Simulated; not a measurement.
## What SnGe (model cell, started as rocksalt type) distorts into

Wanted: the energy along a soft mode of SnGe (model cell, started as rocksalt type) and the structure at the end.

Program: an electronic-structure code. Level of theory: DFT PBEsol, scalar-relativistic, plane waves, PAW; PAW set soft_1. Results are calculated unless marked as measured.

The structure was built from a prototype and need not be the compound's stable phase.

## Step 1: The starting structure

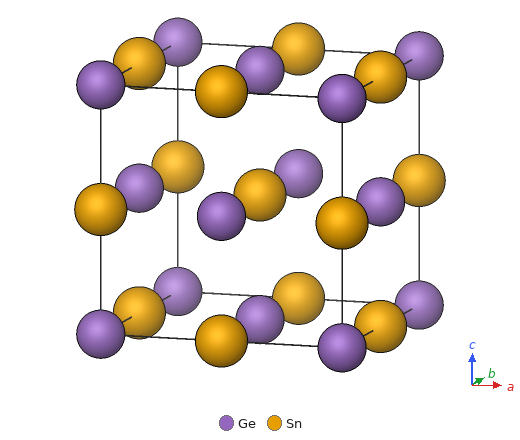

Start, viewed slightly off an axis; germanium purple, tin orange. This picture shows the conventional cell, with its axes. Some periodic images of atoms are drawn too.

## Step 2: Phonons on a q mesh

The cell comes from relaxations at this level that are not shown. Stability and thermal properties need the whole zone. Linear response on a 4×4×4 q mesh gives force constants as far as a supercell of that size would.

Input file input.yaml:

```yaml
crystal:
  lattice:
    - [0.0, 2.8520754066, 2.8520754066]
    - [2.8520754066, 0.0, 2.8520754066]
    - [2.8520754066, 2.8520754066, 0.0]
  atoms:
    - { symbol: Ge, position: [0.0, 0.0, 0.0] }
    - { symbol: Sn, position: [0.5, 0.5, 0.5] }
kpoints:
  mp_grid: { grid: [12, 12, 12] }
hamiltonian:
  xc: pbesol
  pseudopotentials: { kind: paw, paw: { folder: soft_1 }, xc_functional: pbe }
scf:
  occupations: { method: methfessel_paxton, width: 0.2 }
output:
  eigenvalues: true
phonons:
  method: dfpt
  qmesh: [4, 4, 4]
  temperatures: { t_max: 1000, t_step: 50 }
  qpath:
    path:
      - [[0.0, 0.0, 0.0], [0.5, 0.0, 0.5], [0.625, 0.25, 0.625]]
      - [[0.375, 0.375, 0.75], [0.0, 0.0, 0.0], [0.5, 0.5, 0.5], [0.5, 0.25, 0.75], [0.5, 0.0, 0.5]]
    npoints: 10
```

Run with:

```sh
$ dft run input.yaml --threads 4 --pin off --max-ram 10240MiB --backend cpu --events-out ev --progress --plain --runs-dir out
```

Numbers of over 12 decimals in the logs are rounded to 6 here.

What it wrote:

```text
Engine: dft, aarch64-unknown-linux-gnu
Pseudopotentials: kind: paw
Pseudopotential: Ge, paw, valence charge 14, recommended cutoff 420 eV (normal), soft_1/Ge.paw
Pseudopotential: Sn, paw, valence charge 14, recommended cutoff 420 eV (normal), soft_1/Sn.paw
Functional definition: PBEsol
  exchange = pbesol_x
  correlation = pbesol_c
Crystal: 2 atoms, lattice volume = 46.399 Å³
Basis set: ecut = 420 eV, 893 PW (Γ), exchange–correlation on 54×54×54 points (8 copies of the dense FFT grid, shifted against one another)
Bands: 18, of which v1, the nominal top of the filled ones, is band 14 counted from 1 (13 counted from 0)
Symmetry: 48 space group operations
k-points: 72 of 1728
Non-local potential: Ge, projectors of the file, l = 0: 2, l = 1: 2, l = 2: 3, l = 3: 1
Non-local potential: Sn, projectors of the file, l = 0: 2, l = 1: 2, l = 2: 2, l = 3: 1
PAW form: soft (Blöchl's): semilocal exchange-correlation on the pseudo side does not see the compensation charge
PAW frozen core: Ge, regenerated for the run's functional, and the local potential with it (the file was generated under x = pbe(κ = 0.804, μ = 0.219515), c = pbe(β = 0.066725))
PAW frozen core: Sn, regenerated for the run's functional, and the local potential with it (the file was generated under x = pbe(κ = 0.804, μ = 0.219515), c = pbe(β = 0.066725))
PAW one-centre angular grid: Ge, 590 points (default); XC on 64 Gauss nodes
PAW one-centre angular grid: Sn, 590 points (default); XC on 64 Gauss nodes
Initial density: superposition of atomic densities (chi_scale 0.1, normalization cell, long waves kept (reshape's long-wave potential 0.00 eV rms))
Initial wavefunctions: pseudopotential atomic-orbital guess
Functional: x = pbesol(κ = 0.804, μ = 0.123457), c = pbesol(β = 0.046)
SCF iter   1: F=—  HF=-10203.123760 eV  |F-HF|=—  |Δ(HF+E_count)|=         —  Δρ=1.71e-2  dr2=1.23e-1  ethr=3.10e-3  ⟨swp⟩=5.6  Hψ=6301  notcnv=0
preconditioner: auto → Kerker (q_TF=auto, 2.508 Å⁻¹)  [metal: Δε(μ)=0.085 eV  Ē_g=21.572 eV  σ=0.200 eV  W_gap=0.33  n_scr=14 (ndim 8)  ℏωp=28.8 eV  f_vac=0.000  D(μ)=1.37/eV (n_scr^D=14)]
SCF iter   2: F=—  HF=-10203.107238 eV  |F-HF|=—  |Δ(HF+E_count)|=   1.65e-2  S|Δr|=    0.00e0  Δρ=1.09e-2  dr2=4.79e-2  ethr=4.41e-4  ⟨swp⟩=1.1  Hψ=1883  notcnv=0
SCF iter   3: F=—  HF=-10203.103818 eV  |F-HF|=—  |Δ(HF+E_count)|=   3.42e-3  S|Δr|=    0.00e0  Δρ=2.06e-3  dr2=1.70e-3  ethr=1.71e-4  ⟨swp⟩=2.5  Hψ=2102  notcnv=0
SCF iter   4: F=—  HF=-10203.103242 eV  |F-HF|=—  |Δ(HF+E_count)|=   5.76e-4  S|Δr|=    0.00e0  Δρ=7.19e-4  dr2=2.11e-4  ethr=6.07e-6  ⟨swp⟩=2.0  Hψ=2214  notcnv=0
SCF iter   5: F=—  HF=-10203.103210 eV  |F-HF|=—  |Δ(HF+E_count)|=   3.21e-5  S|Δr|=    0.00e0  Δρ=2.91e-4  dr2=4.07e-5  ethr=7.53e-7  ⟨swp⟩=2.0  Hψ=2291  notcnv=0
SCF iter   6: F=—  HF=-10203.103231 eV  |F-HF|=—  |Δ(HF+E_count)|=   2.11e-5  S|Δr|=    0.00e0  Δρ=6.42e-5  dr2=2.71e-6  ethr=1.45e-7  ⟨swp⟩=2.0  Hψ=1577  notcnv=0
SCF iter   7: F=—  HF=-10203.103229 eV  |F-HF|=—  |Δ(HF+E_count)|=   1.93e-6  S|Δr|=    0.00e0  Δρ=1.00e-5  dr2=4.61e-8  ethr=9.68e-9  ⟨swp⟩=3.0  Hψ=2344  notcnv=0
SCF iter   8: F=—  HF=-10203.103229 eV  |F-HF|=—  |Δ(HF+E_count)|=   1.82e-8  S|Δr|=    0.00e0  Δρ=2.63e-6  dr2=3.47e-9  ethr=1.65e-10  ⟨swp⟩=2.1  Hψ=2283  notcnv=0
SCF iter   9: F=—  HF=-10203.103229 eV  |F-HF|=—  |Δ(HF+E_count)|=  7.95e-10  S|Δr|=    0.00e0  Δρ=5.51e-7  dr2=1.34e-10  ethr=1.24e-11  ⟨swp⟩=2.0  Hψ=1938  notcnv=0
SCF iter  10: F=—  HF=-10203.103229 eV  |F-HF|=—  |Δ(HF+E_count)|=  4.73e-11  S|Δr|=    0.00e0  Δρ=1.00e-7  dr2=4.06e-12  ethr=1.00e-12  ⟨swp⟩=4.5  Hψ=6267  notcnv=0
SCF iter  11: F=-10203.103229 eV  HF=-10203.103229 eV  |F-HF|=1.82e-12  |Δ(HF+E_count)|=  1.82e-12  S|Δr|=    0.00e0  Δρ=1.43e-8  dr2=5.70e-14  ethr=1.00e-12  ⟨swp⟩=5.7  Hψ=4985  notcnv=0
SCF 1 converged in 11 iterations: F = -10203.103229 eV  dr2 = 5.70e-14
  greatest PAW one-centre occupation: 0.998 electrons in one spin orbital (limit 2), on the Ge atom at site 0 (counted from 0), in its partial waves of l = 2
Initial density: read from a saved state, or passed on in memory by an earlier SCF of this step, an earlier step, the calling program or the single point that the run made first
iter 1 solved again at ethr=1.76e-7 eV; its pass at ethr=3.10e-3 eV (dr2=4.92e-5 eV) is discarded
SCF iter   1: F=—  HF=-10203.103227 eV  |F-HF|=—  |Δ(HF+E_count)|=         —  Δρ=1.35e-6  dr2=4.21e-10  ethr=1.76e-7  ⟨swp⟩=2.9  Hψ=9461  notcnv=0
eigensolver tolerance schedule: the retry pair's looser diagonalisation over-reported the residual by 116806.17 of it (diagonalisation noise at an unbounded share of the residual, at the tolerance the schedule requests for it); recorded, not acted on — ethr = c·dr2/N_el stays at c = 1.0e-1
preconditioner: auto → Kerker (q_TF=auto, 2.508 Å⁻¹)  [metal: Δε(μ)=0.041 eV  Ē_g=21.912 eV  σ=0.200 eV  W_gap=0.17  n_scr=14 (ndim 8)  ℏωp=28.8 eV  f_vac=0.000  D(μ)=1.30/eV (n_scr^D=14)]
SCF iter   2: F=—  HF=-10203.103229 eV  |F-HF|=—  |Δ(HF+E_count)|=   2.00e-6  S|Δr|=    0.00e0  Δρ=8.47e-7  dr2=1.80e-10  ethr=1.50e-12  ⟨swp⟩=3.9  Hψ=3557  notcnv=0
SCF iter   3: F=—  HF=-10203.103229 eV  |F-HF|=—  |Δ(HF+E_count)|=  1.86e-10  S|Δr|=    0.00e0  Δρ=5.06e-7  dr2=6.23e-11  ethr=1.00e-12  ⟨swp⟩=3.0  Hψ=2245  notcnv=0
SCF iter   4: F=—  HF=-10203.103229 eV  |F-HF|=—  |Δ(HF+E_count)|=  4.73e-11  S|Δr|=    0.00e0  Δρ=3.15e-7  dr2=2.36e-11  ethr=1.00e-12  ⟨swp⟩=1.0  Hψ=1296  notcnv=0
SCF iter   5: F=—  HF=-10203.103229 eV  |F-HF|=—  |Δ(HF+E_count)|=  1.46e-11  S|Δr|=    0.00e0  Δρ=2.15e-7  dr2=1.07e-11  ethr=1.00e-12  ⟨swp⟩=2.1  Hψ=2669  notcnv=0
SCF iter   6: F=-10203.103229 eV  HF=-10203.103229 eV  |F-HF|=1.64e-11  |Δ(HF+E_count)|=    0.00e0  S|Δr|=    0.00e0  Δρ=1.75e-7  dr2=7.26e-12  ethr=1.00e-12  ⟨swp⟩=2.0  Hψ=2308  notcnv=0
SCF 2 converged in 6 iterations: F = -10203.103229 eV  dr2 = 7.26e-12
phonons: the bands overlap, so this run is a metal and interpolates without the dipole-dipole term. If the crystal is really an insulator or semiconductor, its LO-TO splitting is missing
NSCF: frozen V_eff on 72 k-points
NSCF: frozen V_eff on 163 k-points
DFPT response loops at q = (0, 0, 0) (fractional): preconditioner auto → Kerker (q_TF=auto, 2.508 Å⁻¹) (partly filled bands, converged f_vac=0.000); β = 1.00, the filter's whole step (`scf.mixing.beta` (0.50) is not read by the response loops under this deck's `scf.mixing.preconditioner`; to damp them name `kerker` or `kerker_dos`, under which they read `scf.mixing.beta`, and type it under 1.00, their step now; both keys bind the ground state too); Broyden in place of MSR1
NSCF: frozen V_eff on 1872 k-points
DFPT response loops at q = (0, 0, 0.25) (fractional): mixed as the last ones told, above
NSCF: frozen V_eff on 952 k-points
DFPT response loops at q = (0, 0, -0.5) (fractional): mixed as the last ones told, above
NSCF: frozen V_eff on 1020 k-points
DFPT response loops at q = (0, 0.25, 0.25) (fractional): mixed as the last ones told, above
NSCF: frozen V_eff on 3456 k-points
DFPT response loops at q = (0, 0.25, -0.5) (fractional): mixed as the last ones told, above
NSCF: frozen V_eff on 1872 k-points
DFPT response loops at q = (0, 0.25, -0.25) (fractional): mixed as the last ones told, above
NSCF: frozen V_eff on 560 k-points
DFPT response loops at q = (0, -0.5, -0.5) (fractional): mixed as the last ones told, above
NSCF: frozen V_eff on 1020 k-points
DFPT response loops at q = (0.25, -0.5, -0.25) (fractional): mixed as the last ones told, above
SCF converged after 11 iterations
Stability not checked: this state was not tested for a lower state beside it, because cold or Methfessel-Paxton smearing, or corrected tetrahedra, fill the levels in a way that the test cannot read (fill_not_monotonic; see scf.lower_state_search)
Free energy (F): -10203.103229 eV
Harris-Foulkes:  -10203.103229 eV  (|F-HF|=1.82e-12)
Internal energy: -10203.101960 eV  (E = F + TS)
E sigma→0 (E₀):  -10203.102912 eV
Entropy (-TS):   -0.001270 eV (-0.635 meV/atom)
Fermi energy:    10.458772 eV
--- Per-component energies (eV) ---
  E_band       = -204.348665
  E_kinetic    = 260.719412
  E_local      = -3046.018243  (includes V_loc(G=0)·N_el)
  E_nonlocal   = 363.804198
  E_hartree    = 1486.650378
  E_xc         = -196.436319
  E_vxc        = -146.284021  (∫ρ·V_xc dr)
  E_paw        = -6265.317762  (= ΣΔE_a)
  E_vpaw       = -609.871081  (= ΣTr[D̂ρ^β])
  E_aug_tail   = 0.000308  (compensation charges beyond the density's cutoff)
  E_ewald      = -2807.706709
  E_core_change = 1.202777  (= ΣΔE_core)
  E_smearing   = -0.001270  (= −TS)
  E_closure    = -0.000000  (closes the sum)
  Σ components = -10203.103229   (vs F -10203.103229, Δ=0.00e0)
--- Band table (eV; the first three rows and the last of 72) ---
  k-point 0: bands = [... 10 lower, -1.5639, 9.9528, 10.6243, 10.6243, 10.6243, 16.6574, 16.6574, 16.6574]
  k-point 1: bands = [... 10 lower, -1.4697, 8.8264, 10.6277, 10.6277, 11.5020, 16.0968, 16.0968, 16.1704]
  k-point 2: bands = [... 10 lower, -1.1876, 7.3275, 10.6528, 10.6528, 12.2191, 15.0823, 15.0823, 15.4995]
  k-point 71: bands = [... 10 lower, 2.5536, 3.6511, 6.2371, 6.2371, 12.9033, 13.2862, 17.1104, 17.1104]
--- Phonons (Γ-DFPT): 2 representative perturbations + reference (Σ response iterations 6) ---
  ASR residual: 1.485e-5 → 0.000e0 eV/Å²; symmetrization residual: 9.773e-6 eV/Å²
  ASR residual per site (eV/Å²): 1.48e-5 5.27e-6
  Γ frequencies (cm⁻¹): 0.00 0.00 0.00 137.25 137.25 137.25
--- Phonons (arbitrary-q DFPT): 8 irreducible q on the 4×4×4 mesh ---
  q = [0.0000, 0.0000, 0.0000] (star 1, of the zone-centre solve; hermiticity 6.26e-6, symmetrization 4.65e-12): -0.00 0.00 0.00 137.25 137.25 137.25
  q = [0.0000, 0.0000, 0.2500] (star 8, 2 solved perturbations on 936 of 1728 k-point pairs; hermiticity 2.60e-6, symmetrization 4.21e-12): 57.21 57.21 77.83 102.55 102.55 108.73
  q = [0.0000, 0.0000, -0.5000] (star 4, 2 solved perturbations on 476 of 1728 k-point pairs; hermiticity 5.73e-12, symmetrization 3.15e-12): 91.52 91.52 108.55 108.55 115.83 129.42
  q = [0.0000, 0.2500, 0.2500] (star 6, 4 solved perturbations in 1608 linear systems a pass and spin channel, the states on 510 of 1728 k-point pairs; hermiticity 2.58e-6, symmetrization 1.61e-12): 12.26 12.26 95.19 109.02 142.88 142.88
  q = [0.0000, 0.2500, -0.5000] (star 24, 4 solved perturbations in 5328 linear systems a pass and spin channel, the states on 1728 of 1728 k-point pairs; hermiticity 5.98e-6, symmetrization 2.70e-12): 56.14 68.41 74.03 126.33 133.50 148.79
  q = [0.0000, 0.2500, -0.2500] (star 12, 4 solved perturbations in 2892 linear systems a pass and spin channel, the states on 936 of 1728 k-point pairs; hermiticity 6.85e-6, symmetrization 5.60e-12): 35.83 78.66 103.06 103.09 120.20 138.17
  q = [0.0000, -0.5000, -0.5000] (star 3, 4 solved perturbations in 886 linear systems a pass and spin channel, the states on 280 of 1728 k-point pairs; hermiticity 1.19e-5, symmetrization 1.19e-11): -11.47 -11.47 37.85 153.57 153.63 153.63
  q = [0.2500, -0.5000, -0.2500] (star 6, 4 solved perturbations in 1544 linear systems a pass and spin channel, the states on 510 of 1728 k-point pairs; hermiticity 6.30e-6, symmetrization 5.77e-12): 37.29 37.29 97.65 120.29 147.48 147.48
  sum rule: each row above includes the acoustic sum rule's correction from the zone centre's row sums; it moved no ω² by more than (0.24 cm⁻¹)²
  mesh force constants: q→R imaginary residual 7.88e-18; ASR residual 1.485e-5 → 0.000e0 eV/Å²; symmetrization residual 2.665e-15 eV/Å²
  interpolated dispersion: 62 rows × 6 modes
  density of states and harmonic sums: on the 20×20×20 q-mesh, interpolated from the force constants of a 4×4×4 supercell (no non-analytic term)
  largest difference from the sums on the solved wave vectors: F 2.50e-2 eV, S 3.27e-5 and C_V 7.76e-6 eV/K
  zero-point energy: 0.035631 eV/cell   skipped modes (ω ≤ 0): 27, of them read as no rigid motion or as one in doubt: 24 (5.025e-2 modes/cell left out, lowest -18.60 cm⁻¹)   left out of the sums: 8.44e-3 of the cell's modes: C_V's classical limit lies that fraction below 3 k_B per atom; for a crystal, a wire or a layer, F and S can be off by more, and a phonons.interpolated_qmesh denser along its periods is the remedy for the sampling
```

It took 4.5 min on 4 threads of Arm Neoverse V2, shared host; peak memory 3.4 GiB; 18 min of CPU time.

In the SCF lines HF is the Harris–Foulkes energy and dr2 the Hartree energy of the density residual, in eV; the loop may stop once dr2 is under the threshold and the program's other checks hold. Hψ counts applications of the Hamiltonian.

This step gave:

```
volume per atom                                         : 23.20 Å³
gap on the k-mesh                                       : 0 eV
sum-rule residual before enforcement                    : 1.48e-5 eV/Å²
lowest frequency on the path                            : -18.60 cm⁻¹
point group                                             : m-3m
highest frequency on the path or at a solved wavevector : 158.7 cm⁻¹
highest optical mode at the zone centre (no LO-TO term) : 137.2 cm⁻¹
lowest optical zone-centre mode                         : 137.2 cm⁻¹
lowest mode on the q mesh (acoustic modes at Γ apart)   : -11.47 cm⁻¹
```

Frequencies (cm⁻¹) solved at each irreducible wavevector; negative means imaginary. Frequencies by wavevector, by row:

```
q in reciprocal lattice units  star  mode 1  mode 2  mode 3  mode 4  mode 5  mode 6
                        0 0 0     1       0       0       0   137.2   137.2   137.2
                     0 0 0.25     8    57.2    57.2    77.8   102.5   102.5   108.7
                     0 0 -0.5     4    91.5    91.5   108.5   108.5   115.8   129.4
                  0 0.25 0.25     6    12.3    12.3    95.2     109   142.9   142.9
                  0 0.25 -0.5    24    56.1    68.4      74   126.3   133.5   148.8
                 0 0.25 -0.25    12    35.8    78.7   103.1   103.1   120.2   138.2
                  0 -0.5 -0.5     3   -11.5   -11.5    37.9   153.6   153.6   153.6
              0.25 -0.5 -0.25     6    37.3    37.3    97.7   120.3   147.5   147.5
```

Interpolated from a 4×4×4 q mesh. The phonon branches at the labelled points (cm⁻¹):

```
    point  branch 1  branch 2  branch 3  branch 4  branch 5  branch 6
        Γ         0         0         0       137       137       137
        X       -12       -12        38       154       154       154
        U        39        57        75       126       134       159
jump to K        39        57        75       126       134       159
        Γ         0         0         0       137       137       137
        L        92        92       109       109       116       129
        W        37        37        98       120       148       148
        X       -12       -12        38       154       154       154
```

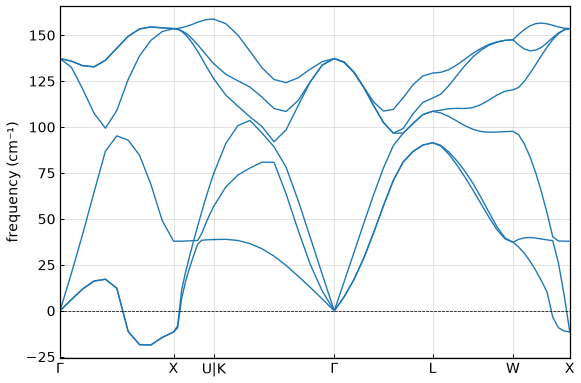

Phonon branches along the path.

Symmetry leaves 8 wavevectors to solve. The lowest mode among them, the acoustic zeros apart, lies at q = (0, -0.5, -0.5) and is imaginary, 11.5i cm⁻¹, so the energy falls along it. Between them the interpolated path dips to 19i cm⁻¹.

## Step 3: The mode frozen in, largest atomic shift 0 Å

The mode followed lies at q = (0, -0.5, -0.5) with frequency 11.5i cm⁻¹ and is 2-fold degenerate, the softest among the wavevectors solved. At small amplitude the distorted cell has space group no. 59 by a symmetry search on the positions. The undistorted cell that holds it gives the zero of energy on the same k mesh.

System of this step: SnGe (model cell, started as rocksalt type). Symmetry: Fm-3m, No. 225, cubic system. Conventional cell: a = 5.704 Å, b = 5.704 Å, c = 5.704 Å, α = 90.00°, β = 90.00°, γ = 90.00°. Ge has 6 Sn at 2.85 Å nearest. Nearest to Sn lie 6 Ge at 2.85 Å. Farther neighbours are not listed.

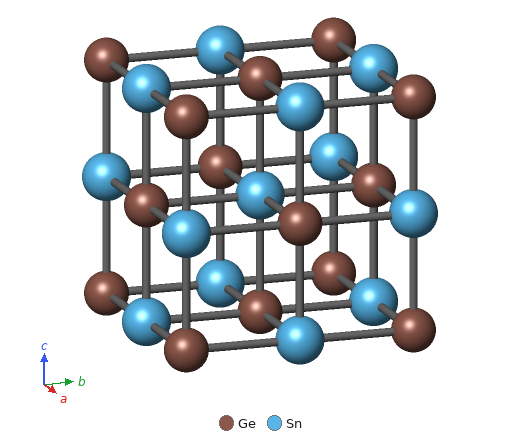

The cell of this step (germanium brown, tin blue). Some periodic images of atoms are drawn too.

input.yaml, the sections that differ from step 2:

```yaml
crystal:
  lattice:
    - [0.0, -2.8520754066, -2.8520754066]
    - [0.0, 2.8520754066, -2.8520754066]
    - [5.7041508132, 0.0, 0.0]
  atoms:
    - { symbol: Ge, position: [0.5, 0.5, 0.5] }
    - { symbol: Ge, position: [0.0, 0.0, 0.0] }
    - { symbol: Sn, position: [0.5, 0.5, 0.0] }
    - { symbol: Sn, position: [0.0, 0.0, 0.5] }
kpoints:
  mp_grid: { grid: [10, 10, 8] }
output:
  forces: true
  stress: true
  eigenvalues: true
# hamiltonian, scf: as in step 2
# phonons: removed
```

What it wrote:

```text
[...]
Crystal: 4 atoms, lattice volume = 92.799 Å³
Basis set: ecut = 420 eV, 1827 PW (Γ), exchange–correlation on 54×54×80 points (8 copies of the dense FFT grid, shifted against one another)
Bands: 34, of which v1, the nominal top of the filled ones, is band 28 counted from 1 (27 counted from 0)
Symmetry: 32 space group operations
[...]
k-points: 105 of 800
[...]
k-point 0: bands = [... 24 lower, 7.9884, 7.9884, 9.9547, 10.6258, 10.6258, 10.6271, 13.3686, 16.6571, ... 2 higher]
  k-point 1: bands = [... 24 lower, 8.0582, 8.0582, 9.1293, 10.4636, 10.4636, 11.6124, 13.4325, 15.6077, ... 2 higher]
  k-point 2: bands = [... 24 lower, 8.2001, 8.2646, 8.2646, 10.0545, 10.0545, 12.9822, 13.6236, 13.8088, ... 2 higher]
  k-point 104: bands = [... 24 lower, 6.2375, 6.2375, 6.2375, 6.2375, 12.9065, 12.9065, 13.2856, 13.2856, ... 2 higher]
[key lines of the parts left out:]
SCF converged after 8 iterations
Free energy (F): -20406.207563 eV
Fermi energy:    10.418955 eV
P = ⅓ Tr σ = 0.0482 GPa (0.482 kbar)
```

Wall time 4 s (4 threads); peak memory 0.54 GiB.

Numbers from this step:

- pressure: 0.04817 GPa
- energy from the undistorted cell: 0 meV/atom

The run ends at a pressure of 0.05 GPa.

## Step 4: The mode frozen in, largest atomic shift 0.14 Å

The atoms are moved along the unstable eigenvector, the largest shift by 0.14 Å, with the cell fixed.

input.yaml, the sections that differ from step 3:

```yaml
crystal:
  lattice:
    - [0.0, -2.8520754066, -2.8520754066]
    - [0.0, 2.8520754066, -2.8520754066]
    - [5.7041508132, 0.0, 0.0]
  atoms:
    - { symbol: Ge, position: [0.5347097938, 0.5, 0.5] }
    - { symbol: Ge, position: [-0.0347097938, 0.0, 0.0] }
    - { symbol: Sn, position: [0.4661419911, 0.5, 0.0] }
    - { symbol: Sn, position: [0.0338580089, 0.0, 0.5] }
# kpoints, hamiltonian, scf, output: as in step 3
```

What it wrote:

```text
[...]
Crystal: 4 atoms, lattice volume = 92.799 Å³
Basis set: ecut = 420 eV, 1827 PW (Γ), exchange–correlation on 54×54×80 points (8 copies of the dense FFT grid, shifted against one another)
Bands: 34, of which v1, the nominal top of the filled ones, is band 28 counted from 1 (27 counted from 0)
Symmetry: 8 space group operations
[...]
k-points: 180 of 800
[...]
k-point 0: bands = [... 24 lower, 7.9683, 7.9907, 9.9841, 10.5193, 10.6290, 10.7296, 13.4802, 16.6123, ... 2 higher]
  k-point 1: bands = [... 24 lower, 8.0310, 8.0606, 9.1953, 10.3712, 10.4665, 11.6792, 13.5182, 15.5851, ... 2 higher]
  k-point 2: bands = [... 24 lower, 8.1118, 8.2668, 8.3931, 9.9898, 10.0569, 13.0179, 13.6605, 13.8058, ... 2 higher]
  k-point 179: bands = [... 24 lower, 6.2145, 6.2145, 6.2226, 6.2226, 12.8949, 12.8949, 13.3061, 13.3061, ... 2 higher]
[key lines of the parts left out:]
SCF converged after 8 iterations
Free energy (F): -20406.208278 eV
Fermi energy:    10.431518 eV
P = ⅓ Tr σ = -0.0788 GPa (-0.788 kbar)
```

Run time: 6.9 s. Hardware: 4 threads; peak memory 0.66 GiB; 26 s of CPU time.

This step gave:

```yaml
pressure: -0.07885 GPa
energy_from_the_undistorted_cell: -0.187 meV/atom
```

The energy, extrapolated to zero smearing, is -0.19 meV/atom against the undistorted cell.

The run ends at a pressure of -0.08 GPa, with forces up to 0.0063 eV/Å.

(Continued in part 2 of 3.)

[Logs are printed without paths, hosts, clocks, repeated set-up lines and the standing remarks that a program may print on its own settings, such as how far it seeks lower states.]

[Hosts, paths, dates, database ids (printed as entryN), source tags and the programs' standing remarks are cut or masked in the printed files.]
